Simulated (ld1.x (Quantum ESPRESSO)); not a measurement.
**Pseudopotential generation for S**

System: sulfur (S, Z = 16), core [Ne], reference valence 3s2 3p4, valence charge 6.
Method: PAW potential, PBE, scalar-relativistic, made with ld1.x (Quantum ESPRESSO) 7.5.

Input:
```
 &input
   title='S', zed=16., rel=1, dft='PBE', iswitch=3,
   config='[Ne] 3s2 3p4',
   nld=2, rlderiv=2.10, eminld=-3.0, emaxld=5.0, deld=0.02
 /
 &inputp
   pseudotype=3, lpaw=.true., tm=.true., lloc=-2, rcloc=1.05,
   nlcc=.false.,
   which_augfun='PSQ', rmatch_augfun_nc=.true.,
   file_pseudopw='S.UPF', file_wfcaegen='ae.wfc', file_wfcncgen='nc.wfc', file_beta='beta', file_chi='chi', file_wfcusgen='us.wfc'
 /
4
3S  1  0   2.00   0.00  1.00  1.30  0.0
3S  1  0   0.00  -0.05  1.00  1.30  0.0
3P  2  1   4.00   0.00  1.50  1.92  0.0
3P  2  1   0.00   1.85  1.50  1.92  0.0
 &test
   configts(1)='3s2 3p4'
 /
```

Input of the test run:
```
 &input
   title='S', zed=16., rel=1, dft='PBE', iswitch=2,
   config='[Ne] 3s2 3p4'
 /
 &test
   file_pseudo='S.UPF', nconf=8,
   configts(1)='3s2 3p4',
   configts(2)='3s2 3p3',
   configts(3)='3s2 3p2',
   configts(4)='3s2 3p1',
   configts(5)='3s2 3p3.5',
   configts(6)='3s0 3p6',
   configts(7)='3s1 3p5',
   configts(8)='3s2 3p0'
 /
```

Hardware: 1 CPU thread, shared host.

Run as:
```bash
ld1.x < S.in > S.out
```

Output:
```
     Program LD1 v.7.5
     --------------------------- All-electron run ----------------------------

     S
     scalar relativistic calculation

     atomic number is 16.00
     dft =PBE   lsd =0 sic =0 latt =0  beta=0.20 tr2=1.0E-14
     Exchange-correlation= PBE
                           (   1   4   3   4   0   0   0)
     mesh =1151 r(mesh) =  99.72449 a.u. xmin = -7.00 dx = 0.01250
     1 Ry =  13.60569312 eV, c = 137.03599908

     n l     nl                  e(Ry)          e(Ha)          e(eV)
     1 0     1S 1( 2.00)      -176.8331       -88.4165     -2405.9365
     2 0     2S 1( 2.00)       -15.5603        -7.7802      -211.7088
     2 1     2P 1( 6.00)       -11.5030        -5.7515      -156.5061
     3 0     3S 1( 2.00)        -1.2683        -0.6342       -17.2564
     3 1     3P 1( 4.00)        -0.5151        -0.2576        -7.0088

     final scf error:  6.2E-15 reached in  25 iterations

     Etot =    -798.093270 Ry,    -399.046635 Ha,  -10858.612115 eV

     Ekin =     801.127734 Ry,     400.563867 Ha,   10899.898095 eV
     Encl =   -1902.852675 Ry,    -951.426337 Ha,  -25889.629551 eV
     Eh   =     354.564312 Ry,     177.282156 Ha,    4824.093217 eV
     Exc  =     -50.932640 Ry,     -25.466320 Ha,    -692.973876 eV

     normalization and overlap integrals

     s(1S/1S) =  1.000000  <r> =   0.0969  <r2> =    0.0126  r(max) =   0.0633
     s(2S/2S) =  1.000000  <r> =   0.4790  <r2> =    0.2731  r(max) =   0.3877
     s(2P/2P) =  1.000000  <r> =   0.4425  <r2> =    0.2449  r(max) =   0.3254
     s(3S/3S) =  1.000000  <r> =   1.6944  <r2> =    3.3424  r(max) =   1.4048
     s(3P/3P) =  1.000000  <r> =   2.0716  <r2> =    5.1763  r(max) =   1.6119

     ------------------------ End of All-electron run ------------------------

     --------------------- Generating PAW atomic setup --------------------

      Generating local potential from pseudized AE potential:
      Matching radius rcloc =   1.0500
      Enforcing V''(0)=0 (lloc=-2)

      Local pseudo, rcloc= 1.054 Estimated cut-off energy=    25.79 Ry

      Computing core charge for PAW:

       r > 0.87 : true rho core
       r < 0.87 : rho core = a sin(br)/r    a=   5.88  b=   3.09

      Integrated core pseudo-charge :   2.14
      Wfc-us  3S rcutus= 1.287  Estimated cut-off energy=    25.92 Ry
      Wfc-us  3S rcutus= 1.287  Estimated cut-off energy=    27.60 Ry
      Wfc-us  3P rcutus= 1.920  Estimated cut-off energy=    20.87 Ry
      Wfc-us  3P rcutus= 1.920  Estimated cut-off energy=    31.70 Ry

     Required augmentation: PSQ   radius:    1.920000

     Q pseudized with Bessel functions
     Expected ecutrho=     193.2431 due to l1=  0   l2=  1

     Estimated PAW energy =  -65.992113 Ryd

     The PAW screened D coefficients
     1.08679     1.10065     0.00000     0.00000
     1.10065     1.11348     0.00000     0.00000
     0.00000     0.00000     0.54369     0.52336
     0.00000     0.00000     0.52336     0.52163

     The PAW descreened D coefficients (US)
     1.19054     1.16359     0.00000     0.00000
     1.16359     1.13703     0.00000     0.00000
     0.00000     0.00000     0.34456     0.29879
     0.00000     0.00000     0.29879     0.25995

     ------------------- End of pseudopotential generation -------------------

     --------------------------- All-electron run ----------------------------

     S
     scalar relativistic calculation

     atomic number is 16.00
     dft = SLA  PW   PBX  PBC   lsd =0 sic =0 latt =0  beta=0.20 tr2=1.0E-14
     Exchange-correlation=  SLA  PW   PBX  PBC
                           (   1   4   3   4   0   0   0)
     mesh =1151 r(mesh) =  99.72449 a.u. xmin = -7.00 dx = 0.01250
     1 Ry =  13.60569312 eV, c = 137.03599908

     n l     nl                  e(Ry)          e(Ha)          e(eV)
     1 0     1S 1( 2.00)      -176.8331       -88.4165     -2405.9365
     2 0     2S 1( 2.00)       -15.5603        -7.7802      -211.7088
     2 1     2P 1( 6.00)       -11.5030        -5.7515      -156.5061
     3 0     3S 1( 2.00)        -1.2683        -0.6342       -17.2564
     3 1     3P 1( 4.00)        -0.5151        -0.2576        -7.0088

     final scf error:  6.2E-15 reached in  25 iterations

     Etot =    -798.093270 Ry,    -399.046635 Ha,  -10858.612115 eV

     Ekin =     801.127734 Ry,     400.563867 Ha,   10899.898095 eV
     Encl =   -1902.852675 Ry,    -951.426337 Ha,  -25889.629551 eV
     Eh   =     354.564312 Ry,     177.282156 Ha,    4824.093217 eV
     Exc  =     -50.932640 Ry,     -25.466320 Ha,    -692.973876 eV

     normalization and overlap integrals

     s(1S/1S) =  1.000000  <r> =   0.0969  <r2> =    0.0126  r(max) =   0.0633
     s(2S/2S) =  1.000000  <r> =   0.4790  <r2> =    0.2731  r(max) =   0.3877
     s(2P/2P) =  1.000000  <r> =   0.4425  <r2> =    0.2449  r(max) =   0.3254
     s(3S/3S) =  1.000000  <r> =   1.6944  <r2> =    3.3424  r(max) =   1.4048
     s(3P/3P) =  1.000000  <r> =   2.0716  <r2> =    5.1763  r(max) =   1.6119

     ------------------------ End of All-electron run ------------------------

     Computing logarithmic derivative in   2.10893
     Computing logarithmic derivative in   2.10893
     Computing the partial wave expansion
     R is outside the sphere for l=    0 j= 0.00
     R is outside the sphere for l=    0 j= 0.00
     R is outside the sphere for l=    1 j= 0.00
     R is outside the sphere for l=    1 j= 0.00

     ---------------------- Testing the pseudopotential ----------------------

     S
     scalar relativistic calculation

     atomic number is 16.00   valence charge is  6.00
     dft = SLA  PW   PBX  PBC   lsd =0 sic =0 latt =0  beta=0.20 tr2=1.0E-14
     mesh =1151 r(mesh) =  99.72449 xmin = -7.00 dx = 0.01250

     n l     nl             e AE (Ry)        e PS (Ry)    De AE-PS (Ry)
     1 0     3S   1( 2.00)       -1.26832       -1.26833        0.00001
     2 1     3P   1( 4.00)       -0.51514       -0.51514        0.00000

     eps = 2.8E-16  iter =  6

     Etot =    -798.093270 Ry,    -399.046635 Ha,  -10858.612115 eV
     Etotps =   -65.992134 Ry,     -32.996067 Ha,    -897.868724 eV

     Ekin =      26.233916 Ry,      13.116958 Ha,     356.930617 eV
     Encl =     -58.142921 Ry,     -29.071461 Ha,    -791.074742 eV
     Ehrt =      16.849499 Ry,       8.424750 Ha,     229.249117 eV
     Ecxc =     -50.932629 Ry,     -25.466314 Ha,    -692.973716 eV

     ---------------------- End of pseudopotential test ----------------------
```

Output of the test run (extracts):
```
     ---------------------- Testing the pseudopotential ----------------------

     S
     scalar relativistic calculation

     atomic number is 16.00   valence charge is  6.00
     dft =SLA  PW   PBX  PBC   lsd =0 sic =0 latt =0  beta=0.20 tr2=1.0E-14
     mesh =1151 r(mesh) =  99.72449 xmin = -7.00 dx = 0.01250

     n l     nl             e AE (Ry)        e PS (Ry)    De AE-PS (Ry)
     1 0     3S   1( 2.00)       -1.26832       -1.26833        0.00001
     2 1     3P   1( 4.00)       -0.51514       -0.51514        0.00000

     eps = 2.8E-16  iter =  6

     Etot =    -798.093271 Ry,    -399.046635 Ha,  -10858.612127 eV
     Etotps =   -65.992134 Ry,     -32.996067 Ha,    -897.868724 eV

     Ekin =      26.233916 Ry,      13.116958 Ha,     356.930617 eV
     Encl =     -58.142921 Ry,     -29.071461 Ha,    -791.074742 eV
     Ehrt =      16.849499 Ry,       8.424750 Ha,     229.249117 eV
     Ecxc =     -50.932629 Ry,     -25.466314 Ha,    -692.973716 eV

     ---------------------- End of pseudopotential test ----------------------

     ---------------------- Testing the pseudopotential ----------------------

     S
     scalar relativistic calculation

     atomic number is 16.00   valence charge is  6.00
     dft =SLA  PW   PBX  PBC   lsd =0 sic =0 latt =0  beta=0.20 tr2=1.0E-14
     mesh =1151 r(mesh) =  99.72449 xmin = -7.00 dx = 0.01250

     n l     nl             e AE (Ry)        e PS (Ry)    De AE-PS (Ry)
     1 0     3S   1( 2.00)       -2.03078       -2.03096        0.00018
     2 1     3P   1( 3.00)       -1.23448       -1.23445       -0.00003

     eps = 5.5E-15  iter = 13

     Etot =    -797.228269 Ry,    -398.614134 Ha,  -10846.843171 eV
     Etotps =   -65.127094 Ry,     -32.563547 Ha,    -886.099256 eV
     dEtot_ae =       0.865002 Ry
     dEtot_ps =       0.865040 Ry,   Delta E=      -0.000038 Ry

     Ekin =      25.227859 Ry,      12.613930 Ha,     343.242513 eV
     Encl =     -52.700766 Ry,     -26.350383 Ha,    -717.030453 eV
     Ehrt =      12.629041 Ry,       6.314520 Ha,     171.826852 eV
     Ecxc =     -50.283228 Ry,     -25.141614 Ha,    -684.138169 eV

     ---------------------- End of pseudopotential test ----------------------

     ---------------------- Testing the pseudopotential ----------------------

     S
     scalar relativistic calculation

     atomic number is 16.00   valence charge is  6.00
     dft =SLA  PW   PBX  PBC   lsd =0 sic =0 latt =0  beta=0.20 tr2=1.0E-14
     mesh =1151 r(mesh) =  99.72449 xmin = -7.00 dx = 0.01250

     n l     nl             e AE (Ry)        e PS (Ry)    De AE-PS (Ry)
     1 0     3S   1( 2.00)       -2.89551       -2.89624        0.00073
     2 1     3P   1( 2.00)       -2.05644       -2.05652        0.00008

     eps = 2.8E-15  iter = 13

     Etot =    -795.590456 Ry,    -397.795228 Ha,  -10824.559602 eV
     Etotps =   -63.489175 Ry,     -31.744588 Ha,    -863.814234 eV
     dEtot_ae =       2.502814 Ry
     dEtot_ps =       2.502959 Ry,   Delta E=      -0.000144 Ry

     Ekin =      23.222818 Ry,      11.611409 Ha,     315.962541 eV
     Encl =     -45.842834 Ry,     -22.921417 Ha,    -623.723536 eV
     Ehrt =       8.638449 Ry,       4.319225 Ha,     117.532089 eV
     Ecxc =     -49.507608 Ry,     -24.753804 Ha,    -673.585327 eV

     ---------------------- End of pseudopotential test ----------------------

     ---------------------- Testing the pseudopotential ----------------------

     S
     scalar relativistic calculation

     atomic number is 16.00   valence charge is  6.00
     dft =SLA  PW   PBX  PBC   lsd =0 sic =0 latt =0  beta=0.20 tr2=1.0E-14
     mesh =1151 r(mesh) =  99.72449 xmin = -7.00 dx = 0.01250

     n l     nl             e AE (Ry)        e PS (Ry)    De AE-PS (Ry)
     1 0     3S   1( 2.00)       -3.83970       -3.84181        0.00210
     2 1     3P   1( 1.00)       -2.96012       -2.96106        0.00093

     eps = 7.4E-15  iter = 15

     Etot =    -793.088429 Ry,    -396.544214 Ha,  -10790.517782 eV
     Etotps =   -60.986601 Ry,     -30.493300 Ha,    -829.764977 eV
     dEtot_ae =       5.004842 Ry
     dEtot_ps =       5.005533 Ry,   Delta E=      -0.000691 Ry

     Ekin =      20.045734 Ry,      10.022867 Ha,     272.736100 eV
     Encl =     -37.566444 Ry,     -18.783222 Ha,    -511.117508 eV
     Ehrt =       5.173397 Ry,       2.586699 Ha,      70.387656 eV
     Ecxc =     -48.639288 Ry,     -24.319644 Ha,    -661.771226 eV

     ---------------------- End of pseudopotential test ----------------------

     ---------------------- Testing the pseudopotential ----------------------

     S
     scalar relativistic calculation

     atomic number is 16.00   valence charge is  6.00
     dft =SLA  PW   PBX  PBC   lsd =0 sic =0 latt =0  beta=0.20 tr2=1.0E-14
     mesh =1151 r(mesh) =  99.72449 xmin = -7.00 dx = 0.01250

     n l     nl             e AE (Ry)        e PS (Ry)    De AE-PS (Ry)
     1 0     3S   1( 2.00)       -1.63479       -1.63486        0.00007
     2 1     3P   1( 3.50)       -0.86020       -0.86018       -0.00002

     eps = 3.8E-15  iter = 11

     Etot =    -797.750778 Ry,    -398.875389 Ha,  -10853.952278 eV
     Etotps =   -65.649625 Ry,     -32.824812 Ha,    -893.208645 eV
     dEtot_ae =       0.342493 Ry
     dEtot_ps =       0.342510 Ry,   Delta E=      -0.000017 Ry

     Ekin =      25.844763 Ry,      12.922382 Ha,     351.635915 eV
     Encl =     -55.602331 Ry,     -27.801166 Ha,    -756.508257 eV
     Ehrt =      14.734283 Ry,       7.367142 Ha,     200.470139 eV
     Ecxc =     -50.626340 Ry,     -25.313170 Ha,    -688.806443 eV

     ---------------------- End of pseudopotential test ----------------------

     ---------------------- Testing the pseudopotential ----------------------

     S
     scalar relativistic calculation

     atomic number is 16.00   valence charge is  6.00
     dft =SLA  PW   PBX  PBC   lsd =0 sic =0 latt =0  beta=0.20 tr2=1.0E-14
     mesh =1151 r(mesh) =  99.72449 xmin = -7.00 dx = 0.01250

     n l     nl             e AE (Ry)        e PS (Ry)    De AE-PS (Ry)
     1 0     3S   1( 0.00)       -1.36416       -1.36283       -0.00134
     2 1     3P   1( 6.00)       -0.59357       -0.59366        0.00008

     eps = 8.1E-15  iter = 20

     Etot =    -796.568914 Ry,    -398.284457 Ha,  -10837.872201 eV
     Etotps =   -64.469056 Ry,     -32.234528 Ha,    -877.146189 eV
     dEtot_ae =       1.524356 Ry
     dEtot_ps =       1.523078 Ry,   Delta E=       0.001278 Ry

     Ekin =      24.693429 Ry,      12.346714 Ha,     335.971213 eV
     Encl =     -54.757060 Ry,     -27.378530 Ha,    -745.007760 eV
     Ehrt =      16.330621 Ry,       8.165310 Ha,     222.189417 eV
     Ecxc =     -50.736045 Ry,     -25.368023 Ha,    -690.299060 eV

     ---------------------- End of pseudopotential test ----------------------

     ---------------------- Testing the pseudopotential ----------------------

     S
     scalar relativistic calculation

     atomic number is 16.00   valence charge is  6.00
     dft =SLA  PW   PBX  PBC   lsd =0 sic =0 latt =0  beta=0.20 tr2=1.0E-14
     mesh =1151 r(mesh) =  99.72449 xmin = -7.00 dx = 0.01250

     n l     nl             e AE (Ry)        e PS (Ry)    De AE-PS (Ry)
     1 0     3S   1( 1.00)       -1.31802       -1.31752       -0.00050
     2 1     3P   1( 5.00)       -0.55568       -0.55579        0.00011

     eps = 2.0E-16  iter = 13

     Etot =    -797.335435 Ry,    -398.667718 Ha,  -10848.301246 eV
     Etotps =   -65.234541 Ry,     -32.617271 Ha,    -887.561147 eV
     dEtot_ae =       0.757836 Ry
     dEtot_ps =       0.757593 Ry,   Delta E=       0.000243 Ry

     Ekin =      25.449033 Ry,      12.724516 Ha,     346.251727 eV
     Encl =     -56.431029 Ry,     -28.215515 Ha,    -767.783266 eV
     Ehrt =      16.576388 Ry,       8.288194 Ha,     225.533254 eV
     Ecxc =     -50.828933 Ry,     -25.414466 Ha,    -691.562862 eV

     ---------------------- End of pseudopotential test ----------------------

     ---------------------- Testing the pseudopotential ----------------------

     S
     scalar relativistic calculation

     atomic number is 16.00   valence charge is  6.00
     dft =SLA  PW   PBX  PBC   lsd =0 sic =0 latt =0  beta=0.20 tr2=1.0E-14
     mesh =1151 r(mesh) =  99.72449 xmin = -7.00 dx = 0.01250

     n l     nl             e AE (Ry)        e PS (Ry)    De AE-PS (Ry)
     1 0     3S   1( 2.00)       -4.84547       -4.85262        0.00716  !
     2 1     3P   1( 0.00)       -3.92855       -3.93616        0.00761  !

     eps = 5.3E-15  iter = 26

     Etot =    -789.648916 Ry,    -394.824458 Ha,  -10743.720824 eV
     Etotps =   -57.543849 Ry,     -28.771924 Ha,    -782.923947 eV
     dEtot_ae =       8.444355 Ry
     dEtot_ps =       8.448285 Ry,   Delta E=      -0.003930 Ry

     Ekin =      15.504552 Ry,       7.752276 Ha,     210.950171 eV
     Encl =     -27.800302 Ry,     -13.900151 Ha,    -378.242384 eV
     Ehrt =       2.456206 Ry,       1.228103 Ha,      33.418384 eV
     Ecxc =     -47.704304 Ry,     -23.852152 Ha,    -649.050118 eV

     ---------------------- End of pseudopotential test ----------------------
```

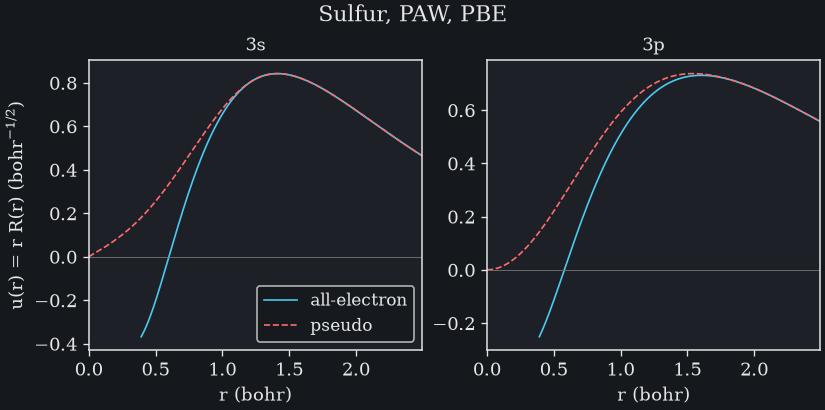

All-electron valence functions (solid) with their pseudo partners (dashed). The innermost oscillations of some all-electron curves aren't drawn. Reference configuration 3s2 3p4.

- Matching radii: 3s at 1.30 bohr; 3p at 1.92 bohr. The curves merge smoothly, so the plot gives these only roughly.
- Nodes of the pseudo-waves: 3s has no node; 3p has no node.

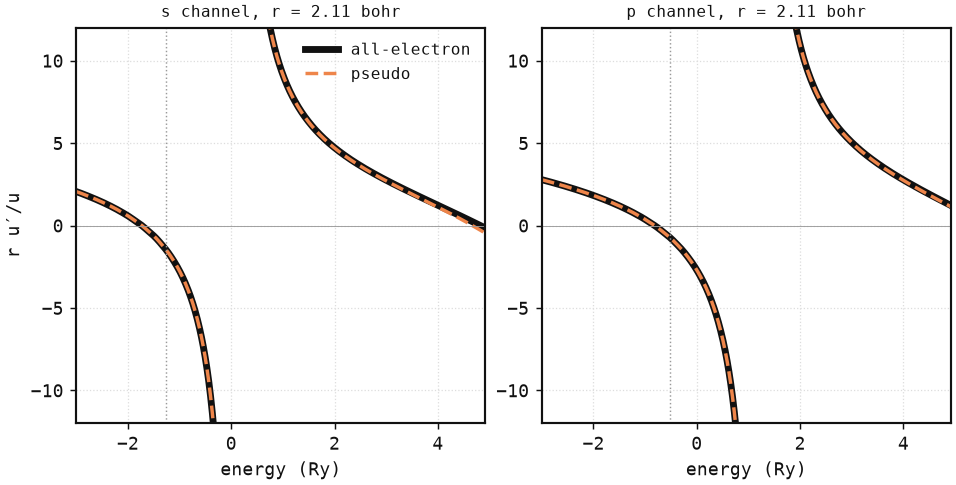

Logarithmic derivatives r u′/u at the test radius against energy, all-electron atom (solid) and pseudo-atom (dashed). Here u = r R(r). The dotted line marks the reference energy of the channel.

- Zeros of the logarithmic derivative: s: all-electron -1.7 and 4.8 Ry, pseudo -1.7 and 4.7 Ry; p: all-electron -0.8 Ry, pseudo -0.8 Ry.
- Poles, where the radial function vanishes at the test radius: s: all-electron at 0.1 Ry, pseudo at 0.1 Ry; p: all-electron at 1.2 Ry, pseudo at 1.2 Ry.
- Ghost states: the plot shows none: pseudo and all-electron curves have the same branches in all channels drawn. The separate test gives: no ghost state below the valence levels in the s, p, d, f channels.

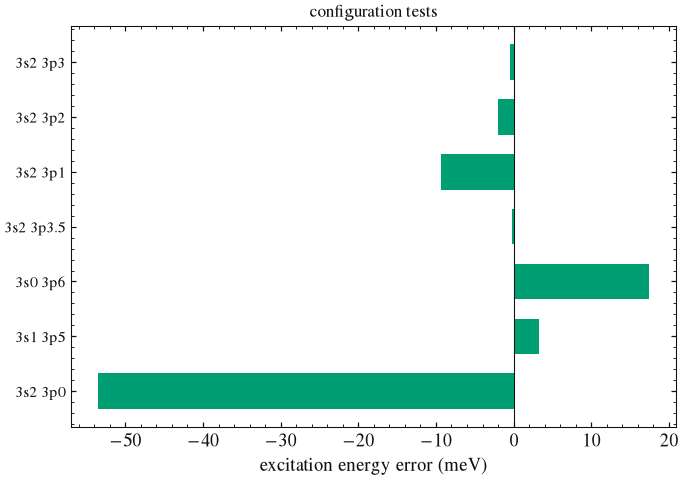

Errors, all-electron minus pseudo, of the energies of valence configurations relative to the unpolarised reference 3s2 3p4.

- Worst configuration: 3s2 3p0 (charge +4): the error is -53 meV on an all-electron energy of +114.89 eV relative to the reference, or 0.047 %.
- Errors in meV: 3s2 3p3: -0.5; 3s2 3p2: -2.0; 3s2 3p1: -9.4; 3s2 3p3.5: -0.2; 3s0 3p6: +17; 3s1 3p5: +3.3; 3s2 3p0: -53.
- Configurations within 10 meV and within 50 meV: 5 and 6 of 7.

Summary:

- outcome: generated
- cutoffs needed: 21 Ry and 40 Ry (the cutoffs, on a coarse ladder, from which the occupation-weighted sum of valence levels, in a spherical-Bessel basis at the reference potential, stays within 10 and 1 mRy of its value at 400 Ry); ghost states and empty shells don't enter this sum
- ghost test: no ghost state below the valence levels in the s, p, d, f channels (spherical-Bessel basis up to 400 Ry, 20 bohr box)
- largest excitation error: -53 meV (all-electron minus pseudo) for 3s2 3p0, out of 7 test configurations
- lowest eigenvalue of the overlap operator S in a Bessel basis (separate test): 0.52 (s channel)
- density cutoff estimated by the generator: 193 Ry
- range over which the phases arctan(r u′/u) at the test radius agree within 0.05 rad (a looser test near the poles than one of phase shifts): s: up to about 4.0 Ry; p: over the whole range computed
- wall time: 1.6 s
